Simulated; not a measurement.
C$_{2}$H$_{7}$AlSSi: several calculations on one system

**1. Relaxation**

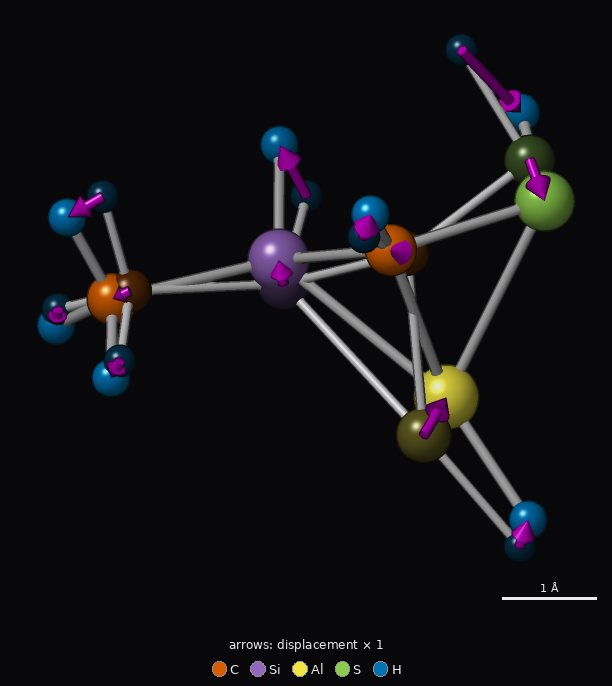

A relaxation of C₂H₇AlSSi. The starting structure is drawn faded, the final one solid; purple arrows show the displacements, at their true length. The two geometries are superimposed by the best rigid fit.

Style: ball-and-stick. Shown face on.

The run was meant to prepare an end point of a later path (torsion) calculation, from a guessed geometry; whether the relaxed structure still is that end point isn't judged here.

Method: RKS revPBE/def2-SVP.

Input
```yaml
crystal:
  periodic: [false, false, false]
  atoms:
    - { symbol: C, position_ang: [-1.6676, 0.577, -0.7608] }
    - { symbol: Si, position_ang: [-0.1082, -0.322, -0.7312] }
    - { symbol: Al, position_ang: [0.135, -1.7668, 1.1486] }
    - { symbol: C, position_ang: [0.9018, 0.0632, 0.8378] }
    - { symbol: S, position_ang: [2.6252, 0.0951, 0.5653] }
    - { symbol: H, position_ang: [-2.3059, 0.4076, 0.1371] }
    - { symbol: H, position_ang: [-1.4789, 1.7125, -0.8075] }
    - { symbol: H, position_ang: [-2.2546, 0.341, -1.6784] }
    - { symbol: H, position_ang: [0.7971, -0.1721, -1.8459] }
    - { symbol: H, position_ang: [0.4503, -3.2698, 1.6471] }
    - { symbol: H, position_ang: [0.3954, 0.8757, 1.4754] }
    - { symbol: H, position_ang: [2.5874, 1.4034, 0.0465] }
basis:
  gaussian: { orbitals: def2-SVP }
hamiltonian:
  xc: revpbe
relax:
  f_tol: 0.015
  max_steps: 40
```

Command:
```bash
dft run input.yaml --threads 2 --pin off --max-ram 3072MiB --backend cpu --events-out ev --progress --plain --runs-dir out
```

Question: Atoms of which element are displaced furthest, and by how much?

Answer: Hydrogen: up to 1.27 Å, against 0.60 Å for aluminium.

Question: Describe the change and its energy.

Answer: The energy falls by 129.4 kJ/mol in 13 geometry steps. Largest force component: 2.6 eV/Å at the start, 0.012 eV/Å at the end. H12 moves most after the best rigid fit: 1.27 Å. Largest moves by element: H 1.27 Å, Al 0.60 Å, S 0.54 Å, C 0.38 Å, Si 0.30 Å. Near-neighbour distances that change, for instance: Al3–S5 3.164 → 2.416 Å, C1–Si2 1.800 → 1.904 Å, C4–S5 1.745 → 1.836 Å, Si2–H9 1.444 → 1.520 Å. Among the angles between lasting bonds that change: Al3–C4–S5 114.7° → 76.8°, Al3–C4–H11 112.9° → 147.4°, Si2–Al3–H10 145.9° → 163.1°. Among other motions, torsion angles change about C4–S5 by about 50°. Cost: 69 s on 2 threads of Arm Neoverse N1 (shared host), peak memory 0.16 GiB.

**2. Relaxation**

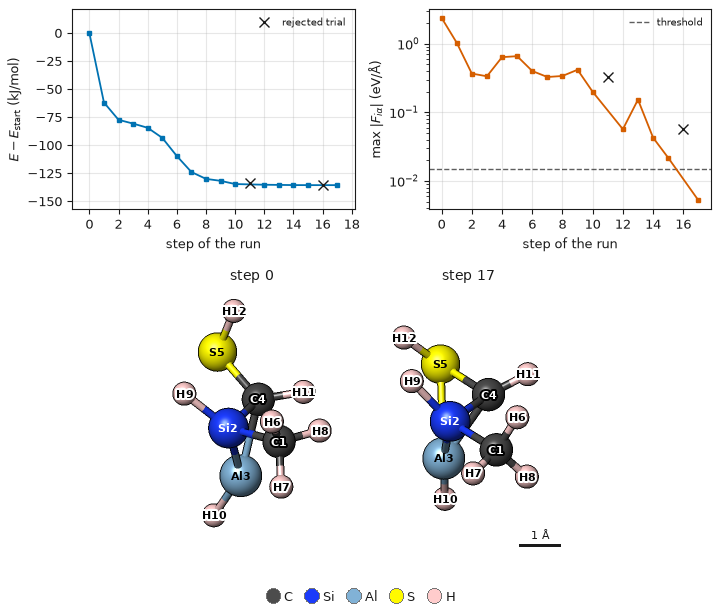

First and last geometry of a relaxation of C$_{2}$H$_{7}$AlSSi, with the history of the run. A ball-and-stick model, seen from a free direction.

The run was meant to prepare an end point of a later path (torsion) calculation, from a guessed geometry; whether the relaxed structure still is that end point isn't judged here.

Computed with RKS revPBE/def2-SVP. Settings: no spin polarisation; force threshold 0.015 eV/Å; at most 40 steps.

**Did the run converge, and what did it change?**

It converged. Over 15 accepted moves (17 points after the start) the energy falls by 135.5 kJ/mol. Largest force component: 2.4 eV/Å at the start, 0.0052 eV/Å at the end. The line search rejected the trial steps at points 11, 16 of the run, counted from 0. H12 moves most after the best rigid fit: 1.38 Å. Largest moves by element: H 1.38 Å, Al 0.55 Å, S 0.45 Å, C 0.39 Å, Si 0.22 Å. Among the contacts that change: Al3–S5 3.164 → 2.416 Å, C1–Si2 1.800 → 1.904 Å, C4–S5 1.745 → 1.835 Å, Si2–H9 1.444 → 1.520 Å. Among the angles between lasting bonds that change: Al3–C4–S5 114.7° → 76.8°, Al3–C4–H11 112.9° → 147.4°, Si2–Al3–H10 145.9° → 163.2°. Among other motions, torsion angles change about C4–S5 by about 50°, C1–Si2 by about 50°.

**3. Path**

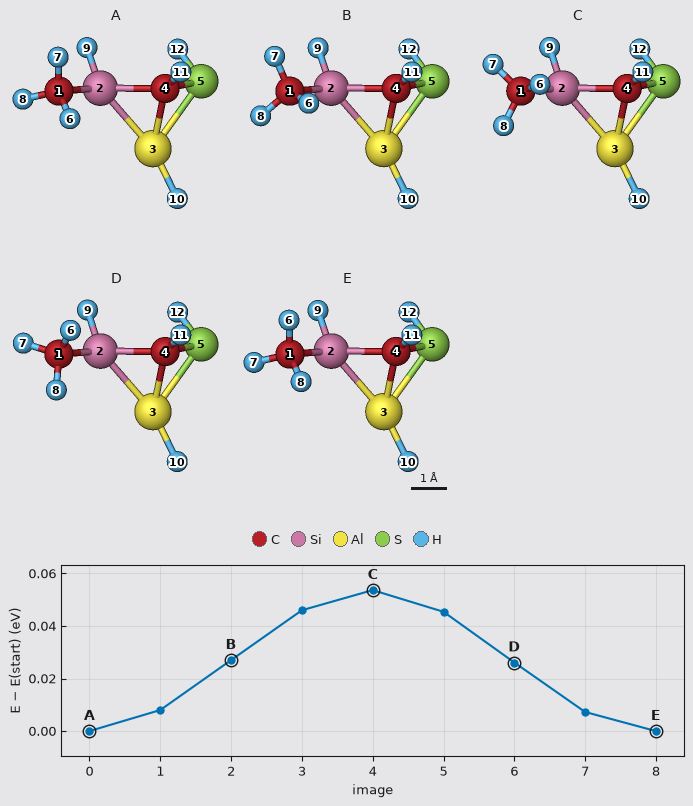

A search for the minimum-energy path of C2H7AlSSi by the nudged elastic band. Images are numbered from 0 (start) to 8 (end). Frames A to E are images 0, 2, 4, 6, 8. The picture is a ball-and-stick view, seen at a tilt.

All numbers below come from RKS revPBE/def2-SVP.

Input
```yaml
crystal:
  periodic: [false, false, false]
  atoms:
    - { symbol: C, position_ang: [-1.855973, 0.56337, -0.844499] }
    - { symbol: Si, position_ang: [-0.048337, -0.018471, -0.70329] }
    - { symbol: Al, position_ang: [0.6241, -1.716775, 0.782441] }
    - { symbol: C, position_ang: [0.703188, 0.308567, 1.041796] }
    - { symbol: S, position_ang: [2.473188, -0.179684, 1.0204] }
    - { symbol: H, position_ang: [-2.45232, 0.224087, 0.026311] }
    - { symbol: H, position_ang: [-1.911241, 1.670692, -0.89949] }
    - { symbol: H, position_ang: [-2.324841, 0.151646, -1.762194] }
    - { symbol: H, position_ang: [0.776252, 0.550047, -1.846223] }
    - { symbol: H, position_ang: [0.634737, -3.002243, 1.728004] }
    - { symbol: H, position_ang: [0.509104, 1.170606, 1.706624] }
    - { symbol: H, position_ang: [2.949145, 0.222958, -0.215879] }
basis:
  gaussian: { orbitals: def2-SVP }
hamiltonian:
  xc: revpbe
neb:
  order_check: false
  images: 7
  f_tol: 0.05
  max_iterations: 60
  initial_path: idpp
  final_atoms:
    - { symbol: C, position_ang: [-1.84359449, 0.59238635, -0.85083844] }
    - { symbol: Si, position_ang: [-0.02150156, 0.06000405, -0.70258336] }
    - { symbol: Al, position_ang: [0.65844412, -1.77258836, 0.60977459] }
    - { symbol: C, position_ang: [0.65316795, 0.21345182, 1.09651663] }
    - { symbol: S, position_ang: [2.43812233, -0.21184206, 1.09539416] }
    - { symbol: H, position_ang: [-1.93842445, 1.69726768, -0.79141766] }
    - { symbol: H, position_ang: [-2.26578963, 0.26473688, -1.82343756] }
    - { symbol: H, position_ang: [-2.45742773, 0.14395835, -0.04329136] }
    - { symbol: H, position_ang: [0.82074147, 0.77922058, -1.74309346] }
    - { symbol: H, position_ang: [0.68217299, -3.15382064, 1.40866461] }
    - { symbol: H, position_ang: [0.40208659, 0.98853515, 1.84410099] }
    - { symbol: H, position_ang: [2.94900441, 0.3434902, -0.06578813] }
```

Command:
```bash
dft run input.yaml --threads 2 --pin off --max-ram 3072MiB --backend cpu --events-out ev --progress --plain --runs-dir out
```

> Describe the mechanism and the energy profile.

The barrier is about 0.054 eV in both directions, with image 4 at the top; the ends have the same energy. The motion is a rotation about the C1–Si2 bond by about 120°. No bond forms or breaks between the ends. The band is converged.
